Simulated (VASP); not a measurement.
# FeSi2 (Linzhiite) with rev-vdW-DF2 + U: from relaxation to properties, part 5 of 10

What structure does FeSi2 (Linzhiite) take at this level, and what are its properties? The start is a cell from a database of measured crystal structures.

VASP 6.6.1, plane waves and PAW; the level of theory is named at each step.

Still holding for the runs below: A U on the itinerant d states of such a compound is hard to justify; it moves the bands at the Fermi level and favours large moments.

So far, pressure (GPa): step 2 (magnetic order: ferromagnetic) 12.1; step 3 (magnetic order: antiferromagnetic, q = (0, 0, 1/2)) 11.1; step 4 (magnetic order: antiferromagnetic, q = (1/2, 1/2, 1/2)) 4.73; step 5 (magnetic order: antiferromagnetic, q = (1/2, 1/2, 0)) 4.96.

### 7. Full relaxation (rev-vdW-DF2 + U)

This step: rev-vdW-DF2, DFT+U (Fe d 5 eV), spin-polarised from an antiferromagnetic start; plane waves and PAW (Fe, Si) (VASP 6.6.1).

Properties are meant for the cell that this level of theory prefers, so cell and atoms are relaxed first (ISIF = 3) until forces and stress are small; EDIFFG sets the threshold.

INCAR reads:

```
SYSTEM = FeSi2
PREC = Accurate
ENCUT = 400
EDIFF = 1E-06
NELM = 100
ISMEAR = 0
SIGMA = 0.05
LREAL = .FALSE.
ALGO = Normal
GGA = MK
AGGAC = 0
LUSE_VDW = .TRUE.
PARAM1 = 0.1234
PARAM2 = 0.711357
ZAB_VDW = -1.8867
LASPH = .TRUE.
NBANDS = 25
ISPIN = 2
MAGMOM = 1.79 -1.79 0 0 0 0
LDAU = .TRUE.
LDAUTYPE = 2
LDAUL = 2 -1
LDAUU = 5 0
LDAUJ = 0 0
LDAUPRINT = 1
LMAXMIX = 4
LORBIT = 11
LWAVE = .FALSE.
LCHARG = .FALSE.
KPAR = 8
IBRION = 2
NSW = 60
ISIF = 3
EDIFFG = -0.01
```

POSCAR reads:

```
FeSi2
1.0
    5.3920000000      0.0000000000      0.0000000000
    2.6960000000      2.6960000000      0.0000000000
    0.0000000000      0.0000000000      5.1470000000
Fe Si
2 4
Direct
    0.0000000000      0.5000000000      0.0000000000
    0.5000000000      0.5000000000      0.0000000000
    0.0000000000      0.0000000000      0.2717000000
    0.5000000000      0.0000000000      0.2717000000
    0.0000000000      0.0000000000      0.7283000000
    0.5000000000      0.0000000000      0.7283000000
```

KPOINTS reads:

```
Automatic mesh
0
Gamma
8 8 5
0 0 0
```

The projector-augmented-wave data sets are Fe and Si (PBE family, release 64).

Command:

```
> mpirun -np 8 vasp_std
```

The log of the run:

```text
[... set-up lines as in an earlier step ...]
 entering main loop
       N       E                     dE             d eps       ncg     rms          rms(c)
DAV:   1     0.176024154707E+03    0.17602E+03   -0.11139E+04  4500   0.106E+03
DAV:   2    -0.123173465477E+02   -0.18834E+03   -0.17360E+03  4502   0.256E+02
DAV:   3    -0.234450553700E+02   -0.11128E+02   -0.10560E+02  5843   0.744E+01
DAV:   4    -0.238428357325E+02   -0.39778E+00   -0.39511E+00  5664   0.134E+01
DAV:   5    -0.238589119547E+02   -0.16076E-01   -0.16058E-01  6151   0.262E+00    0.230E+01
DAV:   6    -0.263664562548E+02   -0.25075E+01   -0.28694E+01  6177   0.950E+01    0.192E+01
DAV:   7    -0.222544533913E+02    0.41120E+01   -0.17116E+01  5937   0.854E+01    0.845E+00
DAV:   8    -0.225121914132E+02   -0.25774E+00   -0.14837E+00  6518   0.995E+00    0.423E+00
DAV:   9    -0.225432952214E+02   -0.31104E-01   -0.20171E-01  7306   0.722E+00    0.179E+00
DAV:  10    -0.226086413271E+02   -0.65346E-01   -0.72806E-02  7658   0.410E+00    0.837E-01
DAV:  11    -0.226482280823E+02   -0.39587E-01   -0.46429E-02  7729   0.282E+00    0.402E-01
DAV:  12    -0.226542246451E+02   -0.59966E-02   -0.97457E-03  6857   0.149E+00    0.260E-01
DAV:  13    -0.226571202909E+02   -0.28956E-02   -0.21670E-03  6957   0.506E-01    0.129E-01
DAV:  14    -0.226583384325E+02   -0.12181E-02   -0.14450E-03  7163   0.415E-01    0.639E-02
DAV:  15    -0.226585456439E+02   -0.20721E-03   -0.52901E-04  7276   0.246E-01    0.305E-02
DAV:  16    -0.226585715546E+02   -0.25911E-04   -0.60618E-05  6955   0.103E-01    0.114E-02
DAV:  17    -0.226585707479E+02    0.80671E-06   -0.86507E-06  6378   0.276E-02
   1 F= -.22658571E+02 E0= -.22657934E+02  d E =-.226586E+02  mag=    -0.0000
 curvature:   0.00 expect dE= 0.000E+00 dE for cont linesearch  0.000E+00
 trial: gam= 0.00000 g(F)=  0.391E-01 g(S)=  0.130E+00 ort = 0.000E+00 (trialstep = 0.100E+01)
 search vector abs. value=  0.169E+00
 bond charge predicted
       N       E                     dE             d eps       ncg     rms          rms(c)
DAV:   1    -0.233882036710E+02   -0.72963E+00   -0.12576E+01  4760   0.512E+01    0.816E+00
DAV:   2    -0.239644663918E+02   -0.57626E+00   -0.98591E+00  6199   0.658E+01    0.977E+00
DAV:   3    -0.227160114521E+02    0.12485E+01   -0.30739E+00  6236   0.360E+01    0.188E+00
DAV:   4    -0.227343261664E+02   -0.18315E-01   -0.31987E-01  6294   0.431E+00    0.103E+00
DAV:   5    -0.227308934272E+02    0.34327E-02   -0.44069E-02  6811   0.235E+00    0.397E-01
DAV:   6    -0.227316697813E+02   -0.77635E-03   -0.30791E-03  6489   0.501E-01    0.232E-01
DAV:   7    -0.227321394047E+02   -0.46962E-03   -0.23115E-03  7249   0.807E-01    0.129E-01
DAV:   8    -0.227322718235E+02   -0.13242E-03   -0.30629E-04  5662   0.129E-01    0.676E-02
DAV:   9    -0.227323122926E+02   -0.40469E-04   -0.49838E-05  6924   0.983E-02    0.205E-02
DAV:  10    -0.227323241033E+02   -0.11811E-04   -0.11666E-05  6959   0.543E-02    0.117E-02
DAV:  11    -0.227323328274E+02   -0.87241E-05   -0.11563E-05  7189   0.596E-02    0.565E-03
DAV:  12    -0.227323349318E+02   -0.21044E-05   -0.22440E-06  3330   0.195E-02    0.369E-03
DAV:  13    -0.227323377433E+02   -0.28115E-05   -0.25796E-06  4552   0.113E-02    0.144E-03
DAV:  14    -0.227323389707E+02   -0.12274E-05   -0.34813E-07  2763   0.463E-03    0.832E-04
DAV:  15    -0.227323395030E+02   -0.53238E-06   -0.16390E-07  2511   0.304E-03
   2 F= -.22732340E+02 E0= -.22731413E+02  d E =-.737688E-01  mag=     0.0000
[...]
3 F= -.22732654E+02 E0= -.22731639E+02  d E =-.740832E-01  mag=     0.0000
[...]
4 F= -.22732628E+02 E0= -.22731633E+02  d E =-.740577E-01  mag=     0.0000
 curvature:  -0.55 expect dE=-0.824E-04 dE for cont linesearch -0.213E-04
 ZBRENT: accuracy reached
 trial: gam= 0.00000 g(F)=  0.116E-03 g(S)=  0.348E-04 ort =-0.256E-02 (trialstep = 0.991E+00)
 search vector abs. value=  0.151E-03
 bond charge predicted
       N       E                     dE             d eps       ncg     rms          rms(c)
DAV:   1    -0.227327382141E+02   -0.11014E-03   -0.23857E-03  4793   0.344E-01    0.555E-02
DAV:   2    -0.227327639840E+02   -0.25770E-04   -0.35127E-04  6972   0.337E-01    0.606E-02
DAV:   3    -0.227327256607E+02    0.38323E-04   -0.14040E-04  6221   0.247E-01    0.246E-02
DAV:   4    -0.227327265430E+02   -0.88233E-06   -0.24513E-05  7078   0.499E-02    0.126E-02
DAV:   5    -0.227327252425E+02    0.13005E-05   -0.43090E-06  5739   0.292E-02    0.545E-03
DAV:   6    -0.227327248128E+02    0.42977E-06   -0.17553E-06  3077   0.103E-02
   5 F= -.22732725E+02 E0= -.22731740E+02  d E =-.963403E-04  mag=     0.0000
 trial-energy change:   -0.000096  1 .order   -0.000099   -0.000149   -0.000049
 step:   1.4767(harm=  1.4767)  dis= 0.00174  next Energy=   -22.732740 (dE=-0.111E-03)
 reached required accuracy - stopping structural energy minimisation
```

The job ended after 3.8 min (8 MPI ranks of Intel Xeon 6975P-C (Granite Rapids), shared host; peak memory 4.2 GiB).

OUTCAR, selected parts (step 7):

```text
   NELECT =      32.0000    total number of electrons

atom =   1  type =  1  l = 2

 onsite density matrix

spin component  1

  0.8641  0.0000 -0.0000 -0.0000 -0.0000
  0.0000  0.8816 -0.0000  0.0000  0.0000
 -0.0000 -0.0000  0.8902  0.0000  0.0000
 -0.0000  0.0000  0.0000  0.8816  0.0000
 -0.0000  0.0000  0.0000  0.0000  0.8694

spin component  2

  0.7838  0.0000 -0.0000  0.0000  0.0000
  0.0000  0.6030  0.0000 -0.0000 -0.0000
 -0.0000  0.0000  0.2099  0.0000  0.0000
  0.0000 -0.0000  0.0000  0.6030 -0.0000
  0.0000 -0.0000  0.0000 -0.0000  0.1203

 occupancies and eigenvectors

  o =  0.1203  v =  0.0000  0.0000  0.0000  0.0000  0.0000  0.0000  0.0000 -0.0000 -0.0000  1.0000      0.0000  0.0000  0.0000  0.0000  0.0000  0.0000  0.0000  0.0000  0.0000  0.0000
  o =  0.2099  v =  0.0000  0.0000  0.0000  0.0000  0.0000  0.0000 -0.0000  1.0000 -0.0000  0.0000      0.0000  0.0000  0.0000  0.0000  0.0000  0.0000  0.0000  0.0000  0.0000  0.0000
  o =  0.6030  v =  0.0000  0.0000  0.0000  0.0000  0.0000  0.0000 -1.0000 -0.0000  0.0095 -0.0000      0.0000  0.0000  0.0000  0.0000  0.0000  0.0000  0.0000  0.0000  0.0000  0.0000
  o =  0.6030  v =  0.0000  0.0000  0.0000  0.0000  0.0000  0.0000  0.0095  0.0000  1.0000  0.0000      0.0000  0.0000  0.0000  0.0000  0.0000  0.0000  0.0000  0.0000  0.0000  0.0000
  o =  0.7838  v =  0.0000  0.0000  0.0000  0.0000  0.0000  1.0000  0.0000  0.0000  0.0000  0.0000      0.0000  0.0000  0.0000  0.0000  0.0000  0.0000  0.0000  0.0000  0.0000  0.0000
  o =  0.8641  v =  1.0000  0.0000  0.0000  0.0000  0.0000  0.0000  0.0000  0.0000  0.0000  0.0000      0.0000  0.0000  0.0000  0.0000  0.0000  0.0000  0.0000  0.0000  0.0000  0.0000
  o =  0.8694  v =  0.0000  0.0000 -0.0000  0.0000  1.0000  0.0000  0.0000  0.0000  0.0000  0.0000      0.0000  0.0000  0.0000  0.0000  0.0000  0.0000  0.0000  0.0000  0.0000  0.0000
  o =  0.8816  v =  0.0000  0.6957  0.0000 -0.7184  0.0000  0.0000  0.0000  0.0000  0.0000  0.0000      0.0000  0.0000  0.0000  0.0000  0.0000  0.0000  0.0000  0.0000  0.0000  0.0000
  o =  0.8816  v =  0.0000  0.7184  0.0000  0.6957 -0.0000  0.0000  0.0000  0.0000  0.0000  0.0000      0.0000  0.0000  0.0000  0.0000  0.0000  0.0000  0.0000  0.0000  0.0000  0.0000
  o =  0.8902  v =  0.0000  0.0000 -1.0000 -0.0000 -0.0000  0.0000  0.0000  0.0000  0.0000  0.0000      0.0000  0.0000  0.0000  0.0000  0.0000  0.0000  0.0000  0.0000  0.0000  0.0000

atom =   2  type =  1  l = 2

 onsite density matrix

spin component  1

  0.7838 -0.0000 -0.0000  0.0000  0.0000
 -0.0000  0.6030  0.0000 -0.0000 -0.0000
 -0.0000  0.0000  0.2099  0.0000 -0.0000
  0.0000 -0.0000  0.0000  0.6030 -0.0000
  0.0000 -0.0000 -0.0000 -0.0000  0.1203

spin component  2

  0.8641  0.0000 -0.0000 -0.0000 -0.0000
  0.0000  0.8816 -0.0000  0.0000 -0.0000
 -0.0000 -0.0000  0.8902 -0.0000  0.0000
 -0.0000  0.0000 -0.0000  0.8816  0.0000
 -0.0000 -0.0000  0.0000  0.0000  0.8694

 occupancies and eigenvectors

  o =  0.1203  v =  0.0000 -0.0000  0.0000  0.0000  1.0000  0.0000  0.0000  0.0000  0.0000  0.0000      0.0000  0.0000  0.0000  0.0000  0.0000  0.0000  0.0000  0.0000  0.0000  0.0000
  o =  0.2099  v =  0.0000 -0.0000 -1.0000  0.0000  0.0000  0.0000  0.0000  0.0000  0.0000  0.0000      0.0000  0.0000  0.0000  0.0000  0.0000  0.0000  0.0000  0.0000  0.0000  0.0000
  o =  0.6030  v =  0.0000  0.9798  0.0000  0.2002  0.0000  0.0000  0.0000  0.0000  0.0000  0.0000      0.0000  0.0000  0.0000  0.0000  0.0000  0.0000  0.0000  0.0000  0.0000  0.0000
  o =  0.6030  v =  0.0000 -0.2002  0.0000  0.9798 -0.0000  0.0000  0.0000  0.0000  0.0000  0.0000      0.0000  0.0000  0.0000  0.0000  0.0000  0.0000  0.0000  0.0000  0.0000  0.0000
  o =  0.7838  v =  1.0000  0.0000  0.0000  0.0000  0.0000  0.0000  0.0000  0.0000  0.0000  0.0000      0.0000  0.0000  0.0000  0.0000  0.0000  0.0000  0.0000  0.0000  0.0000  0.0000
  o =  0.8641  v =  0.0000  0.0000  0.0000  0.0000  0.0000  1.0000  0.0000  0.0000  0.0000  0.0000      0.0000  0.0000  0.0000  0.0000  0.0000  0.0000  0.0000  0.0000  0.0000  0.0000
  o =  0.8694  v =  0.0000  0.0000  0.0000  0.0000  0.0000  0.0000 -0.0000  0.0000 -0.0000 -1.0000      0.0000  0.0000  0.0000  0.0000  0.0000  0.0000  0.0000  0.0000  0.0000  0.0000
  o =  0.8816  v =  0.0000  0.0000  0.0000  0.0000  0.0000  0.0000 -0.1174  0.0000  0.9931 -0.0000      0.0000  0.0000  0.0000  0.0000  0.0000  0.0000  0.0000  0.0000  0.0000  0.0000
  o =  0.8816  v =  0.0000  0.0000  0.0000  0.0000  0.0000  0.0000  0.9931  0.0000  0.1174 -0.0000      0.0000  0.0000  0.0000  0.0000  0.0000  0.0000  0.0000  0.0000  0.0000  0.0000
  o =  0.8902  v =  0.0000  0.0000  0.0000  0.0000  0.0000  0.0000  0.0000 -1.0000  0.0000 -0.0000      0.0000  0.0000  0.0000  0.0000  0.0000  0.0000  0.0000  0.0000  0.0000  0.0000

 E-fermi :   9.5260

 spin component 1
 k-point     1 :       0.0000    0.0000    0.0000
  band No.  band energies     occupation
    ...
     12       7.0644      1.00000
     13       7.0646      1.00000
     14       7.2851      1.00000
     15       8.8391      1.00000
     16       8.9608      1.00000
     17      11.1143      0.00000
     18      12.0444      0.00000
     19      12.0445      0.00000
     20      12.1768      0.00000
     21      12.2333      0.00000
    ...

 k-point     2 :       0.1250    0.0000    0.0000
  band No.  band energies     occupation
    ...
     12       6.9096      1.00000
     13       6.9929      1.00000
     14       7.1536      1.00000
     15       9.1605      1.00000
     16       9.2813      1.00000
     17      10.6767      0.00000
     18      11.0752      0.00000
     19      11.1290      0.00000
     20      12.0804      0.00000
     21      12.1659      0.00000
    ...

Total vdW correction in eV:      3.9715357

  Total        0.0355625      0.0355625     -0.0351851      0.0000000      0.0000000      0.0000000
  in kB        0.7224819      0.7224819     -0.7148144      0.0000000      0.0000000      0.0000000
  external PRESSURE =       0.2433831 kB  Pullay stress =       0.0000000 kB

 POSITION                                       TOTAL-FORCE (eV/Angst)
 -----------------------------------------------------------------------------------
      1.37250      1.37250      0.00000         0.000000     -0.000000      0.000000
      4.11751      1.37250      5.23312         0.000000     -0.000000      0.000000
      5.49001     -0.00000      1.44172        -0.000000      0.000000     -0.004712
      2.74500     -0.00000      1.44172        -0.000000      0.000000     -0.004712
      2.74500      2.74500      3.79140         0.000000     -0.000000      0.004712
      5.49001      2.74500      3.79140         0.000000     -0.000000      0.004712
 -----------------------------------------------------------------------------------
    total drift:                                0.000000     -0.000000      0.000000

  FREE ENERGIE OF THE ION-ELECTRON SYSTEM (eV)
  ---------------------------------------------------
  free  energy   TOTEN  =       -22.7327248128 eV

  energy  without entropy=      -22.7307554066  energy(sigma->0) =      -22.73174011

Total vdW correction in eV:      3.9714923

 reached required accuracy - stopping structural energy minimisation

 magnetization (x)
# of ion       s       p       d       tot
------------------------------------------
    1        0.025   0.047   2.065   2.136
    2       -0.025  -0.047  -2.065  -2.136
    3        0.000   0.000   0.000   0.000
    4        0.000   0.000   0.000   0.000
    5        0.000   0.000   0.000   0.000
    6        0.000   0.000   0.000   0.000
--------------------------------------------------
tot          0.000   0.000   0.000   0.000

[... 7 parts as in an earlier step ...]

[... 10 further parts left out ...]
```

CONTCAR:

```
FeSi2
   1.00000000000000
     5.4900069498152773    0.0000000000000000    0.0000000000000000
     2.7450034749076386    2.7450034749076386    0.0000000000000000
     0.0000000000000000   -0.0000000000000000    5.2331187130029182
  Fe              Si
     2     4
Direct
     0.0000000000000000    0.5000000000000000    0.0000000000000000
     0.5000000000000000    0.5000000000000000    1.0000000000000000
     1.0000000000000000    0.0000000000000000    0.2754996671542071
     0.5000000000000000    0.0000000000000000    0.2754996671542071
     0.0000000000000000    1.0000000000000000    0.7245003328457928
     0.5000000000000000    1.0000000000000000    0.7245003328457928
```

The magnetic order is the lowest of the few collinear ones that converged above; longer or canted patterns were not tried. The cell is doubled for it, so bands and modes from the zone boundary of the chemical cell fold onto Γ and the labels are those of the larger cell. The run keeps the 16 symmetry operations of its start, so it cannot find a distortion of lower symmetry.

Relaxation path:

| step | energy less that of the first step (eV) | largest force (eV/Å) | pressure (GPa) | volume (Å³) |
| --- | --- | --- | --- | --- |
| 1 | 0.0000 | 0.4502 | 4.97 | 74.82 |
| 2 | -0.0738 | 0.0449 | -0.21 | 79.09 |
| 3 | -0.0741 | 0.0154 | 0.07 | 78.80 |
| 4 | -0.0741 | 0.0245 | -0.02 | 78.88 |
| 5 | -0.0742 | 0.0047 | 0.02 | 78.86 |

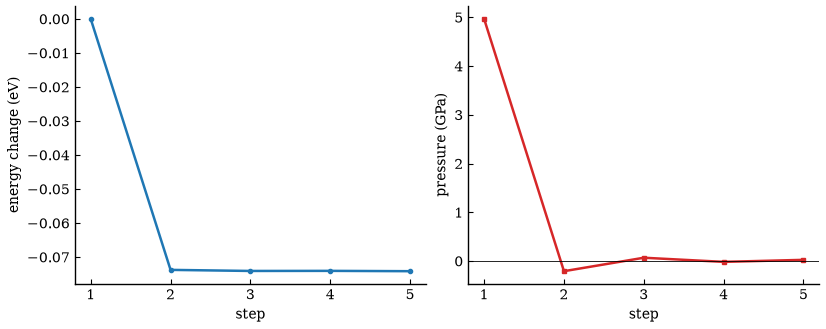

Energy and pressure along the relaxation.

| cell as run | before | after | change |
| --- | --- | --- | --- |
| a (Å) | 5.392 | 5.490 | +1.8 % |
| b (Å) | 3.813 | 3.882 | +1.8 % |
| c (Å) | 5.147 | 5.233 | +1.7 % |
| volume (Å³/atom) | 12.47 | 13.14 | +5.4 % |

The atoms that moved most (Å, as changes of fractional coordinates times the final cell):

```
atom     dx     dy      dz  length
 Si4  0.000  0.000   0.020   0.020
 Si3  0.000  0.000   0.020   0.020
 Si6  0.000  0.000  -0.020   0.020
 Si5  0.000  0.000  -0.020   0.020
```

Final coordinates:

```
Fe Si
1.0
     5.49001    0.00000    0.00000
     2.74500    2.74500    0.00000
     0.00000    0.00000    5.23312
Fe Si
2 4
Direct
  0.00000 0.50000 0.00000
  0.50000 0.50000 0.00000
  0.00000 0.00000 0.27550
  0.50000 0.00000 0.27550
  0.00000 0.00000 0.72450
  0.50000 0.00000 0.72450
```

Numbers from this step:

- free energy (TOTEN): -22.73 eV
- energy at zero smearing: -22.73 eV
- Fermi energy: 9.526 eV
- pressure: 0.02434 GPa
- SCF cycles over all ionic steps: 52

Spin moment in the PAW sphere by atom:

```
atom  spin moment in the PAW sphere (μB)
 Fe1                                2.14
 Fe2                               -2.14
 Si3                                0.00
 Si4                                0.00
 Si5                                0.00
 Si6                                0.00
```

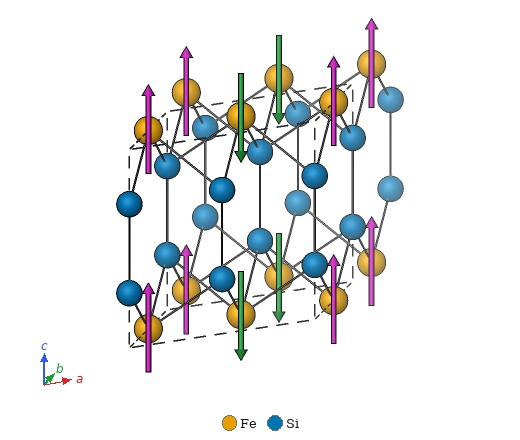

Spin moment in the PAW sphere as arrows, the longest 2.14 μB. Up and down stand for the sign. Arrows give size and sign along the axis of quantisation, drawn up and down the page. The two directions have two colours. 1×2×1 cells are drawn. Some periodic images of atoms are drawn too.

It ends with a largest force of 0.005 eV/Å and a pressure of 0.02 GPa.

(Continued in part 6 of 10.)

[Lines on the potential files, build, host, timing and source positions are cut from VASP's logs without a mark.]

[Logs are printed without paths, hosts, clocks, repeated set-up lines and the standing remarks that a program may print on its own settings, such as how far it seeks lower states.]

[Hosts, paths, dates, database ids (printed as entryN), source tags and the programs' standing remarks are cut or masked in the printed files.]

[A measured line is paired with the nearest computed mode of its activity, which favours agreement.]

[In band tables of VASP the shares of atoms and orbitals are scaled to a sum of 1 inside the atoms' spheres.]
